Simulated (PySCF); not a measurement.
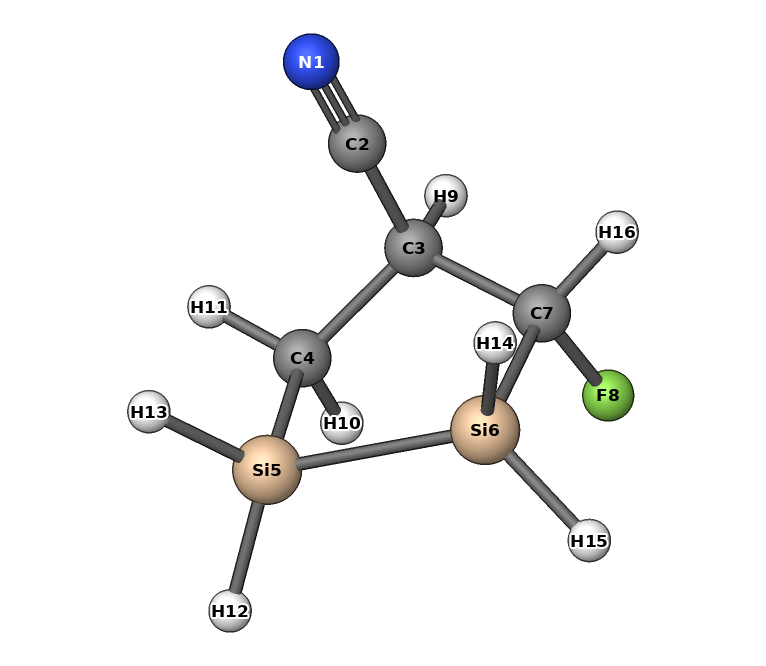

The questions are on isotropic NMR shieldings of the C atoms. The computed structure is the end point of a GFN2-xTB optimisation. No frequency run is at hand to confirm it as a minimum. Level of theory: GIAO PBE0/pcSseg-1 NMR shielding, non-relativistic, gas phase (PySCF 2.14.0).

Which C atom is the most shielded (lowest chemical shift)?

Answer. C4 (171.6 ppm).

Which C atom is the least shielded (highest chemical shift)?

Answer. C2 (63.1 ppm).

How wide is the range of C shifts?

Answer. 108.5 ppm.

List the isotropic NMR shieldings of the C atoms.

```json
{"atom": "C2", "σ (ppm)": "63.1"}
{"atom": "C3", "σ (ppm)": "152.0"}
{"atom": "C4", "σ (ppm)": "171.6"}
{"atom": "C7", "σ (ppm)": "91.7"}
```

The geometry is semi-empirical. Around Si such bond lengths and angles can be off by a tenth of an ångström or more and by several degrees, and values that hang on the shape move with them.

Timing: the PBE0/pcSseg-1 NMR shielding run behind this (16 atoms in its input) took 19 s of wall time on one thread of AMD EPYC 9R45, with a peak memory of 0.86 GiB. The host was shared with other jobs, which can slow a run.
